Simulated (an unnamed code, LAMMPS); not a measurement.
# A ladder of settings on amorphous Hg30S21Se9 (60 atoms), part 4 of 4

One fixed geometry of amorphous Hg30S21Se9 (60 atoms) is solved on a ladder of settings. A setting counts as converged where the r.m.s. difference of forces stays under 1 % of the r.m.s. force.

unnamed code; Kohn-Sham DFT, PBE, PAW (set soft_2, large core), plane waves.

The cell: 30 Hg, 21 S and 9 Se. The quench rate of 3 K/ps is orders of magnitude faster than experiment. The network of bonds at the start is that of the classical potential that made the cell. Only the Γ point is sampled in the main run, in a cell whose shortest periodic width is 12 Å. Spin–orbit coupling is left out.

So far. Step 11 (Functional r2SCAN (small core, 500 eV)): Forces differ from the reference by 85 meV/Å r.m.s., 24 % of their size; the pressure by -1.5 GPa. It took 32 s and 14 cycles; the reference's time can't be set against it, since the two runs asked for unlike analyses. Step 12 (A changed input): The refusal is over memory: the job needs 8.51 GiB where 8.00 GiB were allowed. The doubtful key itself was never put to the test.

## (14) What the reference run shows

With the settings judged, the reference run is read for its physics.

Neighbours are counted within 3.15 Å (Hg-S), 3.18 Å (Hg-Se).

Length of the force by element and coordination:

```csv
element,coordination,atoms,mean length of the force (eV/Å),spread,least,most
Hg,all,30,0.541,0.231,0.168,1.11
Hg,2,1,0.546,0,0.546,0.546
Hg,3,16,0.481,0.223,0.168,0.949
Hg,4,12,0.588,0.217,0.307,1.11
Hg,5,1,0.941,0,0.941,0.941
S,all,21,0.609,0.296,0.149,1.42
S,1,1,0.796,0,0.796,0.796
S,2,3,0.812,0.434,0.463,1.42
S,3,7,0.632,0.240,0.267,0.951
S,4,9,0.478,0.239,0.149,1.02
S,5,1,0.822,0,0.822,0.822
Se,all,9,0.501,0.183,0.233,0.816
Se,2,1,0.395,0,0.395,0.395
Se,3,2,0.349,0.116,0.233,0.464
Se,4,4,0.587,0.214,0.287,0.816
Se,5,2,0.532,0.0092,0.523,0.542
```

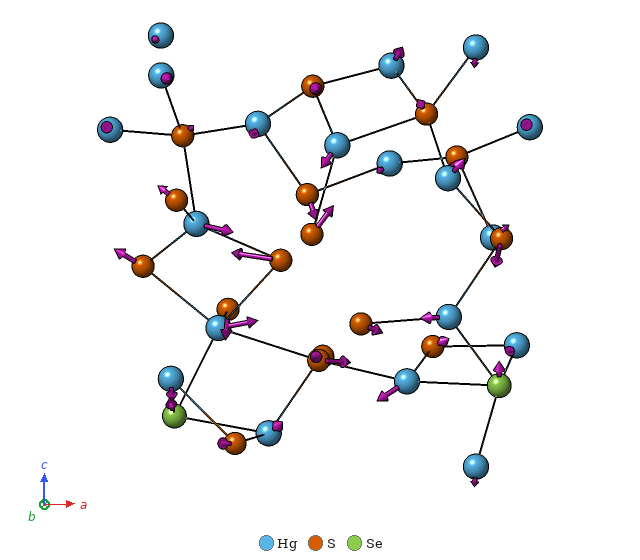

Forces as arrows; the longest in the cell is 1.42 eV/Å. Drawn is a slice 7 Å thick, seen along the normal of the ac plane. Bonds to atoms that aren't drawn are left out.

Löwdin charges by element and coordination (they lack the spilled electrons, 0.097 e an atom on average):

```csv
element,coordination,atoms,mean charge (e),spread,least,most
Hg,all,30,0.933,0.118,0.670,1.13
Hg,2,1,0.670,0,0.670,0.670
Hg,3,16,0.882,0.0635,0.736,0.971
Hg,4,12,1.02,0.111,0.746,1.13
Hg,5,1,0.961,0,0.961,0.961
S,all,21,-0.734,0.144,-0.936,-0.452
S,1,1,-0.452,0,-0.452,-0.452
S,2,3,-0.584,0.0699,-0.637,-0.485
S,3,7,-0.670,0.0995,-0.804,-0.489
S,4,9,-0.850,0.0635,-0.936,-0.733
S,5,1,-0.864,0,-0.864,-0.864
Se,all,9,-0.750,0.0958,-0.865,-0.579
Se,2,1,-0.579,0,-0.579,-0.579
Se,3,2,-0.689,0.0201,-0.709,-0.669
Se,4,4,-0.788,0.0862,-0.865,-0.642
Se,5,2,-0.818,0.0165,-0.835,-0.801
```

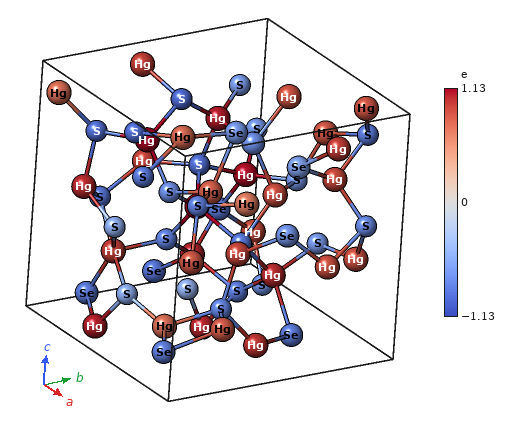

Atoms coloured by Löwdin charge. Some periodic images of atoms are drawn too.

Density of states as counts of states in windows of 1 eV (from the Fermi level), total and the larger projections:

```csv
from (eV),to (eV),total,Hg d,S p,Hg s,Se p
-10,-8,0.0,0.0,0.0,0.0,0.0
-8,-7,83.4,71.0,6.8,2.0,3.2
-7,-6,212.0,198.4,6.1,2.7,2.6
-6,-5,20.4,8.3,3.8,5.5,1.9
-5,-4,31.0,5.7,9.1,10.0,4.4
-4,-3,25.6,2.7,12.4,4.0,5.1
-3,-2,38.1,3.6,22.2,1.3,9.3
-2,-1,45.8,4.2,25.6,1.9,11.9
-1,0,24.1,1.2,14.1,2.5,4.7
0,1,23.1,0.6,9.9,6.3,3.6
1,2,18.8,0.3,4.8,7.9,3.0
2,3,18.7,0.1,5.2,7.4,1.7
3,4,19.9,0.1,1.3,1.6,0.7
```

Between -14 and -10 eV lie 60 more states.

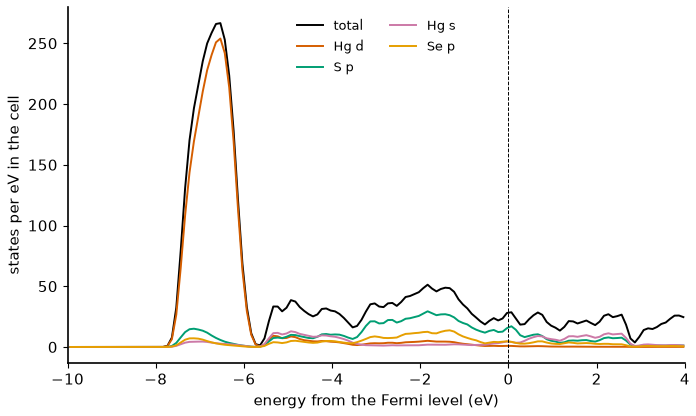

Total and projected density of states, with the broadening of the input.

The levels nearest the highest filled one (over half full), pooled over k-points and spins:

```csv
level less the highest filled one (eV),occupation
-0.406,2
-0.334,2.00
-0.304,2.00
-0.169,1.96
-0.0632,1.71
0,1.25
0.0484,0.77
0.132,0.21
0.171,0.103
0.304,0.008
0.457,0
0.497,0
```

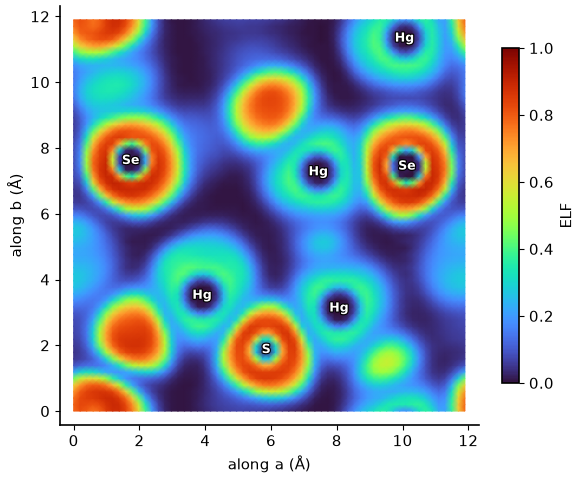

ELF in the ab plane at fractional z = 0.758, with atoms of Hg and S and Se within 0.2 Å of it. It is the smooth field of the valence electrons, not physical close to the nuclei. The map starts off the cell's origin, so that atoms lie inside it.

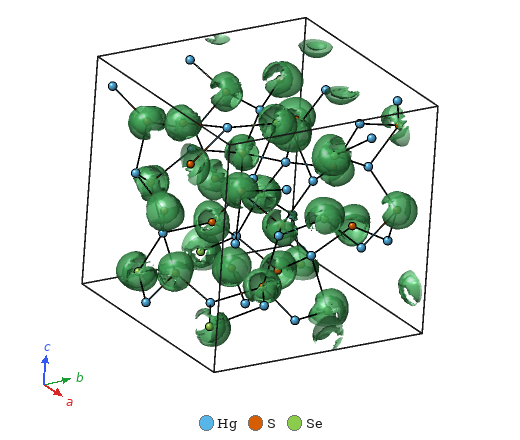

Surface of ELF = 0.83.

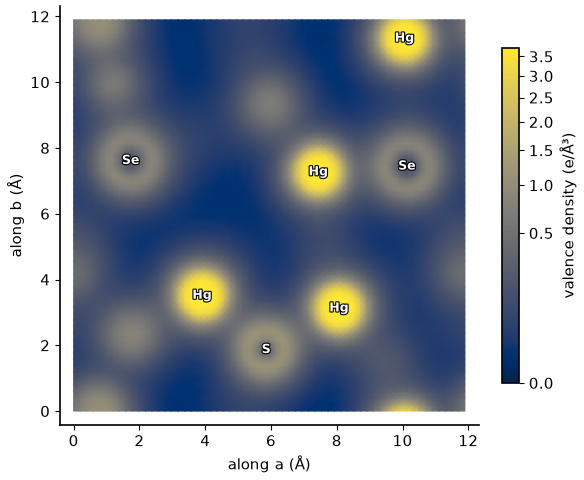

Valence density in the ab plane at fractional z = 0.758, with atoms of Hg and S and Se within 0.2 Å of it. It is the smooth field of the valence electrons, not physical close to the nuclei. The map starts off the cell's origin, so that atoms lie inside it. The colour scale is stretched toward low values.

Mean Löwdin charges: Hg +0.93, S -0.73, Se -0.75 e (they miss 1.1 % of the electrons, so they add up to more than the cell's charge). Within 0.4 eV of the Fermi level the largest share is S p (60 % of the projected weight).

## (15) Structure statistics

These statistics describe the geometry on which the runs were made.

Density 7.30 g/cm³, 28.05 Å³ an atom.

Pair distribution functions g(r), in bins of 0.2 Å:

```csv
r (Å),total,Hg-Hg,Hg-S,Hg-Se,S-S,S-Se,Se-Se
2.40,0.06,0.00,0.17,0.00,0.00,0.00,0.00
2.60,4.04,0.00,9.10,5.72,0.00,0.00,0.00
2.80,1.07,0.00,0.98,4.80,0.00,0.00,0.00
3.00,0.88,0.16,0.47,0.85,4.11,0.00,1.75
3.20,0.48,1.04,0.11,0.23,0.61,0.00,3.23
3.40,0.38,1.02,0.09,0.00,0.25,0.00,2.78
3.60,0.52,1.05,0.16,0.40,0.96,0.00,1.33
3.80,0.71,1.12,0.45,0.83,0.40,0.73,1.16
4.00,1.14,2.04,0.40,0.93,1.52,1.55,0.00
4.20,2.02,3.11,1.15,0.99,2.92,2.58,2.80
4.40,1.31,1.31,1.16,0.25,2.02,2.20,2.48
4.60,1.40,1.27,1.56,1.16,1.01,2.00,0.79
4.80,0.97,0.71,1.06,1.29,0.79,1.07,0.74
5.00,0.88,0.71,1.07,0.89,1.33,0.14,0.67
5.20,0.87,0.66,1.22,0.82,0.34,0.79,1.23
5.40,0.70,0.46,0.83,1.02,0.62,0.60,0.00
5.60,0.88,0.62,1.05,1.26,0.67,0.80,0.00
5.80,0.88,0.66,0.98,1.03,1.17,0.63,0.49
```

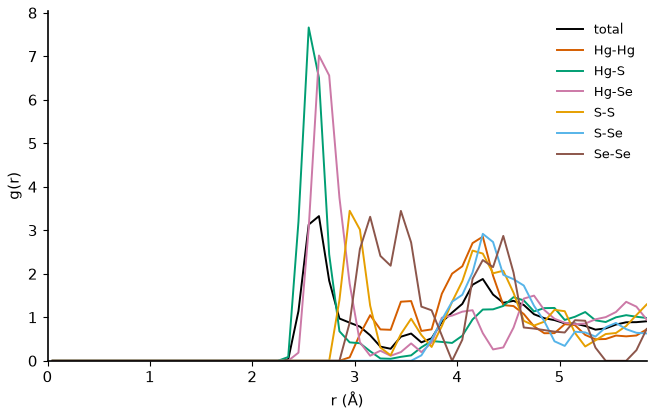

Pair distribution functions, lightly smoothed.

Bonds by pair of elements; cutoffs follow the first minimum of g(r), held within bounds set by covalent radii, and pairs that aren't listed don't count as bonded:

```csv
pair A-B,cutoff (Å),bonds,mean length (Å),spread (Å),shortest (Å),B about A,A about B
Hg-S,3.15,69,2.62,0.117,2.50,2.3,3.29
Hg-Se,3.18,34,2.73,0.106,2.59,1.13,3.78
```

How many atoms have how many bonded neighbours:

```csv
element,mean,1,2,3,4,5
Hg,3.43,0,1,16,12,1
S,3.29,1,3,7,9,1
Se,3.78,0,1,2,4,2
```

Bond angles, per cent of each kind in bins of 5°:

```csv
angle (°),Hg-S-Hg,S-Hg-Se,S-Hg-S,Hg-Se-Hg,Se-Hg-Se
55–60,0.0,0.0,1.7,0.0,0.0
60–65,0.0,0.0,1.7,0.0,0.0
65–70,0.0,0.0,0.0,0.0,0.0
70–75,1.1,0.0,0.0,7.8,9.1
75–80,6.8,0.0,0.0,3.9,0.0
80–85,8.0,1.6,6.8,2.0,0.0
85–90,1.1,1.6,0.0,3.9,9.1
90–95,5.7,6.6,3.4,7.8,0.0
95–100,12.5,4.9,5.1,11.8,9.1
100–105,13.6,19.7,16.9,13.7,9.1
105–110,11.4,16.4,15.3,13.7,9.1
110–115,13.6,16.4,16.9,5.9,18.2
115–120,8.0,8.2,10.2,7.8,9.1
120–125,5.7,8.2,13.6,7.8,18.2
125–130,4.5,6.6,3.4,2.0,9.1
130–135,2.3,1.6,1.7,0.0,0.0
135–140,0.0,3.3,1.7,0.0,0.0
140–145,1.1,1.6,0.0,7.8,0.0
145–150,0.0,3.3,0.0,2.0,0.0
150–155,1.1,0.0,0.0,0.0,0.0
155–160,1.1,0.0,1.7,0.0,0.0
160–165,2.3,0.0,0.0,0.0,0.0
165–170,0.0,0.0,0.0,0.0,0.0
170–175,0.0,0.0,0.0,2.0,0.0
```

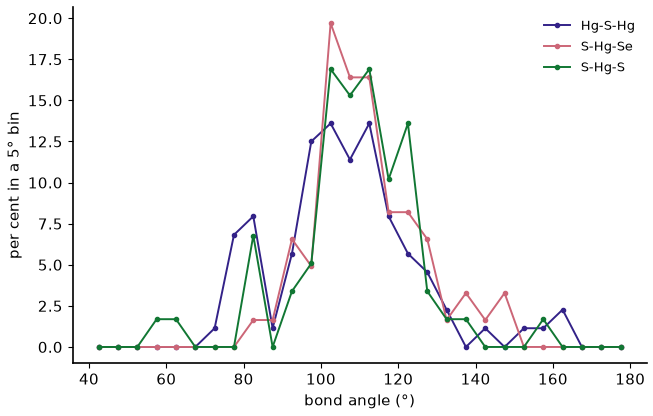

Distributions of the most common bond angles.

Bond angles (no mean is given where the spread exceeds 20°):

```csv
angle,count,mean (°),spread (°)
Hg-S-Hg,88,107,18.7
S-Hg-Se,61,112,13.7
S-Hg-S,59,109,16
Hg-Se-Hg,51,-,-
Se-Hg-Se,11,107,15.7
```

Bond length by coordination (bonds to H left out):

```csv
element,coordination,atoms,mean bond length (Å)
Hg,2,1,2.55
Hg,3,16,2.66
Hg,4,12,2.65
Hg,5,1,2.81
S,1,1,2.56
S,2,3,2.63
S,3,7,2.65
S,4,9,2.60
S,5,1,2.67
Se,2,1,2.69
Se,3,2,2.64
Se,4,4,2.72
Se,5,2,2.82
```

Rings of the network by King's shortest-path rule, up to 12 atoms, one path for each pair of neighbours; H, halogens, alkali and alkaline-earth atoms are left out, and the last column divides by all other atoms, bonded or not:

```csv
ring size (atoms),rings,per network atom
4,7,0.117
6,33,0.55
8,38,0.633
10,12,0.2
```

For some of the pairs, g(r) has its first main peak near 2.6 Å (Hg-S), 2.7 Å (Hg-Se), 3.0 Å (S-S) and 4.3 Å (S-Se). With the cutoffs above, 53 % of Hg atoms have 3, 43 % of S atoms have 4 and 44 % of Se atoms have 4 bonded neighbours. Rings of 8 atoms are the most common (42 % of those counted); sizes run from 4 to 10.

Local excerpt of 15 atoms (numbers count through the whole input) about S37, which has 1 bonded neighbour where the commonest count for S is 4; x, y, z are measured from there.

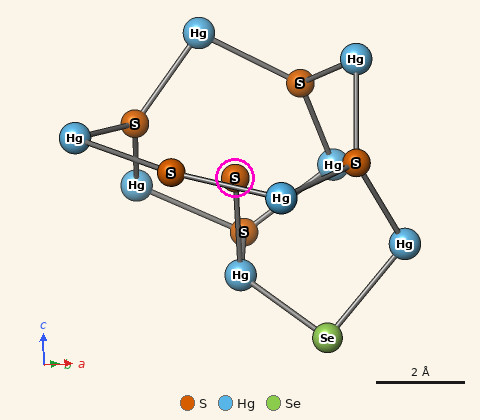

The atoms of the table, within 4.3 Å (arrows a, b, c point along x, y, z); some may hide others; the central atom is ringed.

```csv
atom,x,y,z,distance (Å),bonds,Löwdin charge (e),Fx,Fy,Fz (eV/Å)
S37,0.00,0.00,0.00,0.00,1,-0.45,-0.27,-0.75,0.05
Hg22,-0.43,1.21,-2.22,2.56,4,1.05,0.13,-0.30,0.60
S42,-2.65,0.47,1.31,2.99,3,-0.78,-0.05,0.06,-0.69
S35,-0.33,-3.01,0.15,3.04,3,-0.49,0.81,0.49,-0.10
S38,3.10,-0.21,0.27,3.12,4,-0.78,0.30,-0.35,0.19
S51,0.75,2.20,2.15,3.16,4,-0.85,-0.12,0.43,0.38
Hg25,2.21,-2.58,-0.50,3.43,3,0.74,-0.70,-0.21,-0.43
Hg14,-1.25,1.04,3.35,3.72,4,1.13,0.20,-0.29,-0.02
Hg23,-3.10,-2.04,1.00,3.84,5,0.96,0.91,-0.18,0.18
Hg2,2.76,0.72,2.66,3.90,3,0.94,0.22,-0.13,-0.02
S41,-1.29,3.54,-1.22,3.96,4,-0.82,0.17,-0.25,-0.21
Hg29,0.76,4.03,0.27,4.11,4,1.03,0.06,0.41,-0.07
Hg28,3.55,1.49,-1.60,4.16,4,1.00,-0.20,-0.12,-0.21
Se56,1.87,0.77,-3.70,4.22,4,-0.64,0.18,-0.79,0.11
Hg12,-3.48,2.47,-0.10,4.27,4,1.05,0.43,-0.39,-0.06
```

The column of bonds counts only the pairs Hg-S within 3.15 Å, Hg-Se within 3.18 Å; other neighbours, such as metal atoms beside each other in a compound, aren't counted, and periodic images can show an atom twice.

## (16) Summary of results

```
free energy per atom        : -6206.7052 eV/atom
pressure                    : 0.8549 GPa
r.m.s. force component      : 0.3541 eV/Å
wall time of the 9 DFT runs : 5.9 min
```

Tightening the reference moves its forces by 0.083 % with a cutoff of 600 eV and 21 % with the k-mesh 2×2×2, so it isn't converged in k-sampling. Of the other numerical variants, support functions low (0.31 %) stays within 1 % of the reference; cutoff 200 eV (18 %) lies over 1 %. Among the changes of functional, dispersion, potentials or spin set against this reference that can be judged, functional BLYP moves the forces most, by 85 meV/Å r.m.s. (24 %). Left aside here: functional r2SCAN (small core, 500 eV) (85 meV/Å). At 60 atoms the run with support functions low takes roughly 5.7 times the time of plane waves (whose run also made extra analyses, so the like-for-like ratio is larger), in 13 SCF cycles against 14. Differences between support functions and plane waves include what basis error the plane-wave run still has.

In the run with spin polarised: the cell holds a total moment of 0.641 μB. In the reference run: counting bands leaves a spacing of only 0.048 eV (at Γ alone), which the smearing bridges: 6 levels are partly filled by over 2 %, so a gap, if any, is small at this level. With the cutoffs above, 53 % of Hg atoms have 3, 43 % of S atoms have 4 and 44 % of Se atoms have 4 bonded neighbours.

**Limits.** The geometry was minimised with a classical potential after classical dynamics and isn't relaxed at this level: its force components are 0.35 eV/Å r.m.s.

Wall times in the study that this comes from, which may hold more runs than are used here (Hg10Se3S7, 60 atoms), on shared hosts:

| program | run | level | k-mesh | cutoff | hardware | runs | wall time |
| --- | --- | --- | --- | --- | --- | --- | --- |
| unnamed code | SCF and DOS | PBE | 1×1×1 | 420 eV | 4 threads of AMD EPYC 9R45 (Zen 5) | 2 | 9.9 to 12 s each |
| unnamed code | SCF and DOS | PBE, low-accuracy support functions | 1×1×1 | 420 eV | 4 threads of AMD EPYC 9R45 (Zen 5) | 1 | 56 s |
| unnamed code | SCF and DOS | PBE | 2×2×2 | 420 eV | 4 threads of AMD EPYC 9R45 (Zen 5) | 1 | 73 s |
| unnamed code | SCF and DOS | PBE, spin-polarised | 1×1×1 | 420 eV | 4 threads of AMD EPYC 9R45 (Zen 5) | 1 | 2.4 min |
| unnamed code | SCF and DOS | PBE | 1×1×1 | 600 eV | 4 threads of AMD EPYC 9R45 (Zen 5) | 1 | 14 s |
| unnamed code | SCF and DOS (altered settings) | PBE | 1×1×1 | 200 eV | 4 threads of AMD EPYC 9R45 (Zen 5) | 1 | 3.6 s |
| unnamed code | SCF and DOS | BLYP | 1×1×1 | 420 eV | 4 threads of AMD EPYC 9R45 (Zen 5) | 1 | 8.9 s |
| unnamed code | SCF and DOS | r2SCAN | 1×1×1 | 500 eV | 4 threads of AMD EPYC 9R45 (Zen 5) | 1 | 32 s |

[Logs are printed without paths, hosts, clocks, repeated set-up lines and the standing remarks that a program may print on its own settings, such as how far it seeks lower states.]

[Hosts, paths, dates, database ids (printed as entryN), source tags and the programs' standing remarks are cut or masked in the printed files.]
